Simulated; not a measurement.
# Lattice dynamics of TlBiTeS (built on the sites of a database entry of TlBiS2), part 2 of 2

How does TlBiTeS (built on the sites of a database entry of TlBiS2) vibrate, and is this structure a minimum?

DFT PBEsol, scalar-relativistic, plane waves, PAW.

So far. Step 4 (Tight relaxation): The largest force component left is 0.67 meV/Å and the pressure is 0.000 GPa, within the tolerances set. The cell now holds 29.83 Å³/atom. The relaxed cell has a = 4.284, c = 22.522 Å (conventional setting).

The structure was built from a prototype and need not be the compound's stable phase.

In doubt: the program warns that the response may not be converged on this k-mesh (step 5), which bears on the force constants and all frequencies.

## (5) Modes at Γ

The zone centre is the only wavevector solved here; it holds the modes that light can see, as far as symmetry allows. The response to a homogeneous field gives the Born charges and the dielectric tensor.

Input file input.yaml:

```yaml
crystal:
  lattice:
    - [2.1419248321, 1.2366408784, 7.5073105901]
    - [-2.1419248321, 1.2366408784, 7.5073105901]
    - [0.0, -2.4732817568, 7.5073105901]
  atoms:
    - { symbol: Tl, position: [0.4885236819, 0.4885236819, 0.4885236819] }
    - { symbol: Bi, position: [0.0086487192, 0.0086487192, 0.0086487192] }
    - { symbol: Te, position: [0.2606614388, 0.2606614388, 0.2606614388] }
    - { symbol: S, position: [0.7421661599, 0.7421661599, 0.7421661599] }
kpoints:
  mp_grid: { grid: [9, 9, 9] }
hamiltonian:
  xc: pbesol
scf:
  occupations: { method: fixed }
output:
  eigenvalues: true
phonons:
  method: dfpt
  dielectric: true
  rigid_motions: translations
```

Command:

```console
$ dft run input.yaml --threads 8 --pin off --max-ram 14336MiB --backend cpu --events-out ev --progress --plain --runs-dir out
```

Numbers of over 12 decimals in the logs are rounded to 6 here.

What it wrote:

```text
[...]
Crystal: 4 atoms, lattice volume = 119.312 Å³
Basis set: ecut = 420 eV, 2329 PW (Γ), exchange–correlation on 108×108×108 points (8 copies of the dense FFT grid, shifted against one another)
Bands: 30, of which v1, the nominal top of the filled ones, is band 25 counted from 1 (24 counted from 0)
Symmetry: 6 space group operations
k-points: 205 of 729 (irreducible under 2 space group operations, time reversal used)
[...]
SCF iter   1: F=—  HF=-31325.443915 eV  |F-HF|=—  |Δ(HF+E_count)|=         —  Δρ=3.44e-3  dr2=2.64e-2  ethr=1.77e-3  ⟨swp⟩=5.0  Hψ=23012  notcnv=0  defer=489
[...]
SCF iter  10: F=-31325.433672 eV  HF=-31325.433672 eV  |F-HF|=1.46e-11  |Δ(HF+E_count)|=  6.18e-11  Δρ=8.12e-8  dr2=1.22e-11  ethr=1.00e-12  ⟨swp⟩=14.1  Hψ=45751  notcnv=0
SCF 1 converged in 10 iterations: F = -31325.433672 eV  dr2 = 1.22e-11
[...]
NSCF: frozen V_eff on 10 k-points
DFPT response loops at Γ: preconditioner auto → Resta (q_TF=auto, 2.360 Å⁻¹)  ε∞=14.7 (no band partly filled); β = 1.00, the filter's whole step (`scf.mixing.beta` (0.50) is not read by the response loops at its default; to damp them type it under 1.00, their step now; it binds the ground state too); Broyden in place of MSR1
── the response to a field inside a basis, on 14×14×14 k-points: an SCF that follows is theirs, and a resumed run solves both again ──
Bands: 26, of which v1, the nominal top of the filled ones, is band 25 counted from 1 (24 counted from 0)
k-points: 280
[...]
Eigensolver: Dense (280 Hₖ)
SCF iter   1: F=—  HF=-31325.418722 eV  |F-HF|=—  |Δ(HF+E_count)|=         —  Δρ=9.14e-5  dr2=3.49e-6  ethr=1.00e-1
[...]
SCF iter   4: F=-31325.418725 eV  HF=-31325.418725 eV  |F-HF|=5.71e-9  |Δ(HF+E_count)|=   4.44e-8  Δρ=2.61e-6  dr2=1.12e-8  ethr=3.09e-10
SCF 1 converged in 4 iterations: F = -31325.418725 eV  dr2 = 1.12e-8
[...]
WARN: field response: ε∞ stands inside a basis, on 14×14×14 points; the force constants stand on the 9×9×9 k-mesh, whose period is 9.50 times the interband length at k = (0.1111, 0.1111, 0.1111), direct gap 0.702 eV, under 14: take them and everything formed from them as unconverged, and compare with a denser kpoints.mp_grid
SCF converged after 10 iterations
Free energy (F): -31325.433672 eV
[...]
Internal energy: -31325.433672 eV  (E = F + TS)
E sigma→0 (E₀):  -31325.433672 eV
Fermi energy:    8.533437 eV
[...]
--- Band table (eV; the first three rows and the last of 205) ---
  k-point 0: bands = [... 21 lower, 6.4522, 7.5427, 7.5427, 8.5334, 8.8121, 9.9045, 9.9045, 13.4482, ... 1 higher]
  k-point 1: bands = [... 21 lower, 6.4625, 7.0332, 7.4308, 7.9442, 9.5431, 10.1781, 10.7428, 12.7159, ... 1 higher]
  k-point 2: bands = [... 21 lower, 6.2659, 7.1702, 7.1910, 7.6095, 10.0759, 10.6865, 10.7419, 12.6100, ... 1 higher]
  k-point 204: bands = [... 21 lower, 6.5310, 7.4755, 7.4849, 8.1894, 9.7456, 10.0857, 10.2674, 12.5550, ... 1 higher]
--- Phonons (Γ-DFPT): 8 representative perturbations + reference, on 205 of 729 k-points (Σ response iterations 25) ---
  k mesh reduced under 2 symmetry operations, with k and −k counted as one. Each operation leaves every solved perturbation unchanged. A smaller set is not considered because the run solves the response to a homogeneous field
  ASR residual: 6.881e-5 → 0.000e0 eV/Å²; symmetrization residual: 2.500e-5 eV/Å²
  ASR residual per site (eV/Å²): 6.88e-5 3.46e-5 1.55e-5 2.74e-5
  Γ frequencies (cm⁻¹): 0.00 0.00 0.00 45.20 45.20 59.40 75.01 75.01 128.43 155.56 155.56 172.08
  ε∞ (high-frequency dielectric tensor):
       22.739551     0.000000    -0.000000
        0.000000    22.739551    -0.000000
       -0.000000    -0.000000    20.945955
  ε⁰ (static dielectric tensor: ions relaxed, cell fixed):
       89.665004     0.000000     0.000000
        0.000000    89.665004     0.000000
        0.000000     0.000000    53.206836
  ε⁰ − ε∞ (ionic part):
       66.925454     0.000000     0.000000
        0.000000    66.925454     0.000000
        0.000000     0.000000    32.260881
  softest optical mode at Γ: 45.20 cm⁻¹; the repairs (sum rule, projections) moved no ω² at Γ by more than (1.67 cm⁻¹)²
  Born effective charges Z* (e; rows j = field, columns β = displacement):
    site 0:
         2.07678    0.00000   -0.00000
         0.00000    2.07678   -0.00000
        -0.00000   -0.00000    3.82835
    site 1:
         7.17548    0.00000   -0.00000
        -0.00000    7.17548   -0.00000
        -0.00000   -0.00000    3.42732
    site 2:
        -3.59416   -0.00000    0.00000
        -0.00000   -3.59416    0.00000
         0.00000    0.00000   -3.13792
    site 3:
        -5.65810   -0.00000    0.00000
        -0.00000   -5.65810    0.00000
         0.00000    0.00000   -4.11776
  Z* charge neutrality: 3.540e-3 e pre-enforcement
  solved inside a basis spanned on kpoints, on 14×14×14 k-points transformed towards the longest dipole: ε∞ is read to err by 1.1e-1, Z* by 6.0e-2 e (field_mesh: kpoints solves on kpoints); Z* is corrected for what the basis lacks
  optical modes at Γ without the LO–TO term, one row a degenerate level:
      ω (cm⁻¹)  modes    IR ((D/Å)²/amu)
         45.20      2             0.0068
         59.40      1             4.5446
         75.01      2            35.7632
        128.43      1             3.6538
        155.56      2            27.3187
        172.08      1             8.7348
  optical modes at Γ + LO–TO along q̂ = [1.0000, 0.0000, 0.0000]:
      ω (cm⁻¹)  modes    IR ((D/Å)²/amu)
         45.20      1             0.0034
         45.21      1             0.0001
         59.40      1             4.5446
         75.01      1            17.8816
        113.36      1             3.6058
        128.43      1             3.6538
        155.56      1            13.6593
        172.08      1             8.7348
        204.38      1            27.9384
  optical modes at Γ + LO–TO along q̂ = [0.0000, 1.0000, 0.0000]:
      ω (cm⁻¹)  modes    IR ((D/Å)²/amu)
         45.20      1             0.0034
         45.21      1             0.0001
         59.40      1             4.5446
         75.01      1            17.8816
        113.36      1             3.6058
        128.43      1             3.6538
        155.56      1            13.6593
        172.08      1             8.7348
        204.38      1            27.9384
  optical modes at Γ + LO–TO along q̂ = [0.0000, 0.0000, 1.0000]:
      ω (cm⁻¹)  modes    IR ((D/Å)²/amu)
         45.20      2             0.0068
         75.01      2            35.7632
         77.05      1             1.6508
        136.68      1             1.6019
        155.56      2            27.3187
        198.67      1            13.6804
```

Elapsed: 3.1 min, on 8 threads of AMD EPYC 9B14 (Zen 4), shared host; peak memory 3.6 GiB.

Numbers from this step:

```
sum-rule residual before enforcement                    : 6.88e-5 eV/Å²
miss of the charge sum rule                             : 0.003540 e
estimated error of the dielectric tensor                : 0.1071
estimated error of the Born charges                     : 0.05958 e
point group                                             : 3m
highest optical mode at the zone centre (no LO-TO term) : 172.1 cm⁻¹
lowest optical zone-centre mode                         : 45.2 cm⁻¹
mean high-frequency dielectric constant                 : 22.14
largest Born charge (third of the trace)                : 5.926 e
mean static dielectric constant                         : 77.51
top of the zone-centre spectrum with the field          : 204.4 cm⁻¹
```

Without the LO-TO term. Patterns of degenerate modes are one choice out of their space. The modes at Γ (shares of kinetic energy by element, %):

```
mode  frequency (cm⁻¹)  symmetry  Tl %  Bi %  Te %  S %
   1               0.0  acoustic    36    36    22    6
   2               0.0  acoustic    36    36    22    6
   3               0.0  acoustic    36    36    22    6
   4              45.2         E    63    28     8    0
   5              45.2         E    63    28     8    0
   6              59.4        A1    61     9    25    5
   7              75.0         E     1    35    52   12
   8              75.0         E     1    35    52   12
   9             128.4        A1     3    53    42    2
  10             155.6         E     0     0    17   82
  11             155.6         E     0     0    17   82
  12             172.1        A1     0     2    11   88
```

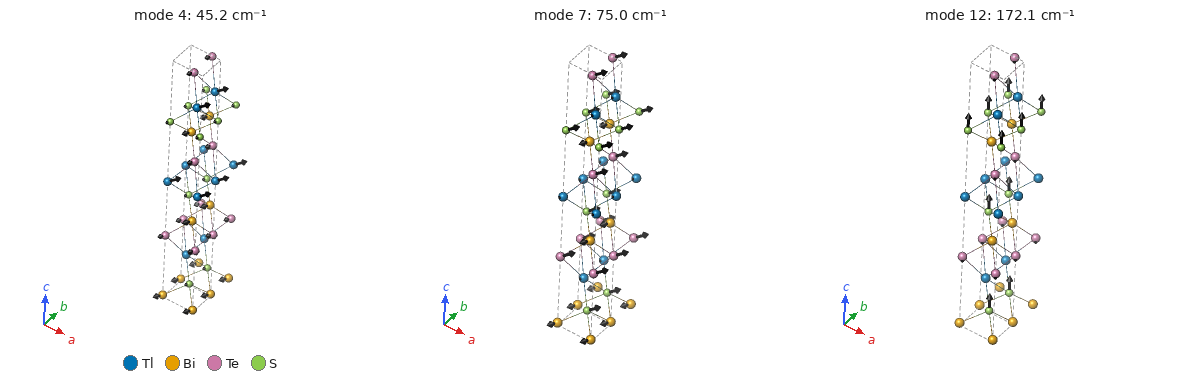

Displacement patterns of modes 4, 7 and 12 at Γ; arrows are exaggerated. Bonds to atoms that aren't drawn are left out. 1×2×1 conventional cells are drawn. Some periodic images of atoms are drawn too.

Optical modes at the zone centre, without and with the macroscopic field of the longitudinal modes; each column is sorted by frequency, so a row need not hold one and the same mode. Modes with and without the field, by row:

```
rank among optical modes  no field (cm⁻¹)  q along (1, 0, 0) (cm⁻¹)  q along (0, 0, 1) (cm⁻¹)
                       1             45.2                      45.2                      45.2
                       2             45.2                      45.2                      45.2
                       3             59.4                      59.4                        75
                       4               75                        75                        75
                       5               75                     113.4                        77
                       6            128.4                     128.4                     136.7
                       7            155.6                     155.6                     155.6
                       8            155.6                     172.1                     155.6
                       9            172.1                     204.4                     198.7
```

Born charge (rows field, columns displacement) (e), principal values of the symmetric part by kind of site:

```
atom  atoms with these values    low  middle   high   mean
 Tl1                        1   2.08    2.08   3.83   2.66
 Bi2                        1   3.43    7.18   7.18   5.93
 Te3                        1  -3.59   -3.59  -3.14  -3.44
  S4                        1  -5.66   -5.66  -4.12  -5.14
```

In full for Te3:

```
-3.59  0.00  0.00
 0.00 -3.59  0.00
 0.00  0.00 -3.14
```

High-frequency dielectric tensor:

```
22.74  0.00  0.00
 0.00 22.74  0.00
 0.00  0.00 20.95
```

Static dielectric tensor (ions relaxed, fixed cell):

```
89.67  0.00  0.00
 0.00 89.67  0.00
 0.00  0.00 53.21
```

Transverse modes. Infrared lines, with heights relative to the strongest:

```
position (cm⁻¹)  label  relative intensity
             45      E                 0.0
             59     A1                  13
             75      E                 100
            128     A1                  10
            156      E                  76
            172     A1                  24
```

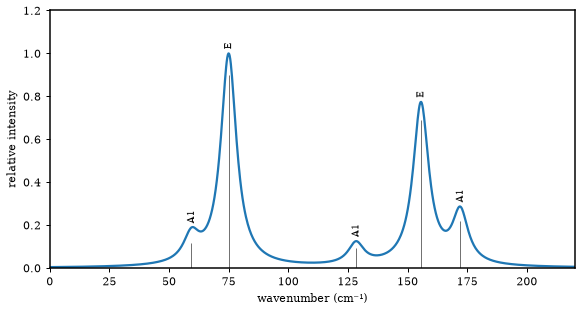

The infrared spectrum, broadened with Lorentzians of width 8 cm⁻¹; bars mark the lines.

Before it was imposed, the acoustic sum rule was missed by 6.9e-5 eV/Å² and the charge sum rule by 0.0035 e. Small misses are needed for a sound result but don't prove that mesh and cutoff are converged. The lowest optical mode is real, 45.2 cm⁻¹.

The log warns of the k mesh: “the force constants stand on the 9×9×9 k-mesh, whose period is 9.50 times the interband length at k = (0.1111, 0.1111, 0.1111), direct gap 0.702 eV, under 14: take them and everything formed from them as unconverged”.

## (6) Another isotope, element S, natural mass 32.06 amu

An isotope changes the mass and not the force constants, so no new electronic calculation is needed; the shifts show which modes move this element.

The same force constants with the mass of S changed from 32.060 to 33.968 u (phonopy, no LO-TO term). Both lists are sorted by frequency; levels can cross, so a row need not hold one and the same mode. Modes under 3 cm⁻¹ are left out. Isotope shifts, by row:

```
    q  rank  natural mass (cm⁻¹)  changed mass (cm⁻¹)
0 0 0     4                 45.2                 45.2
0 0 0     5                 45.2                 45.2
0 0 0     6                 59.4                59.31
0 0 0     7                75.01                74.75
0 0 0     8                75.01                74.75
0 0 0     9                128.4                128.4
0 0 0    10                155.6                151.9
0 0 0    11                155.6                151.9
0 0 0    12                172.1                167.8
```

A mode of this element alone would shift by -2.85 %. The highest zone-centre frequency without the field goes from 172.1 to 167.8 cm⁻¹ (-2.5 %). The product of the frequency ratios over all optical modes at Γ is 0.922; the product rule, (m/m′)^(3k/2) (M′/M)^(3/2) with k = 1 such atoms and M the mass of the cell, gives 0.922.

## (7) Another isotope, element Te, natural mass 127.6 amu

The same for Te, from 127.60 to 129.91 u.

A mode of this element alone would shift by -0.89 %. The highest zone-centre frequency without the field goes from 172.1 to 171.9 cm⁻¹ (-0.1 %). The product of the frequency ratios over all optical modes at Γ is 0.980; the product rule, (m/m′)^(3k/2) (M′/M)^(3/2) with k = 1 such atoms and M the mass of the cell, gives 0.979.

## (8) Another isotope, element Tl, natural mass 204.38 amu

The same for Tl, from 204.38 to 202.97 u.

A mode of this element alone would shift by +0.35 %. The highest zone-centre frequency without the field goes from 172.1 to 172.1 cm⁻¹ (+0.0 %). The product of the frequency ratios over all optical modes at Γ is 1.007; the product rule, (m/m′)^(3k/2) (M′/M)^(3/2) with k = 1 such atoms and M the mass of the cell, gives 1.007.

## (9) Summary of results

```json
{
 "space group after relaxation (within 0.01 Å)": "R3m",
 "volume per atom": "29.8 Å³",
 "gap on the k-mesh": "0.279 eV",
 "highest optical mode at the zone centre (no LO-TO term)": "172 cm⁻¹",
 "top of the zone-centre spectrum with the field": "204 cm⁻¹",
 "lowest optical zone-centre mode": "45.2 cm⁻¹",
 "mean high-frequency dielectric constant": "22.1",
 "mean static dielectric constant": "77.5",
 "largest Born charge (third of the trace)": "5.93 e",
 "imaginary modes at Γ (the only wavevector solved)": "none"
}
```

In words: The structure is stable against zone-centre distortions, since no mode there is imaginary; other wavevectors were not solved, so zone-boundary instabilities are untested. Without the field, the optical modes at Γ span 45 to 172 cm⁻¹. No dispersion was computed. The highest mode in this list at Γ, 172.1 cm⁻¹, is mostly motion of S (88 % of the kinetic energy). With the macroscopic field of the longitudinal modes the top of the zone-centre spectrum lies at 204 cm⁻¹, against 172 cm⁻¹ without it. Lattice motion raises the mean dielectric constant from 22.14 to 77.51. The strongest infrared line is at 75 cm⁻¹. With the field response the log warns that the k mesh is coarse for the force constants too, so the frequencies may not be converged. Spin-orbit coupling is left out, which can matter for the heavy elements here. The starting cell was built on a prototype and not taken from a measurement, so the phase need not exist. These are harmonic frequencies at zero temperature: anharmonic shifts, linewidths and thermal expansion are left out.

[Logs are printed without paths, hosts, clocks, repeated set-up lines and the standing remarks that a program may print on its own settings, such as how far it seeks lower states.]

[Hosts, paths, dates, database ids (printed as entryN), source tags and the programs' standing remarks are cut or masked in the printed files.]
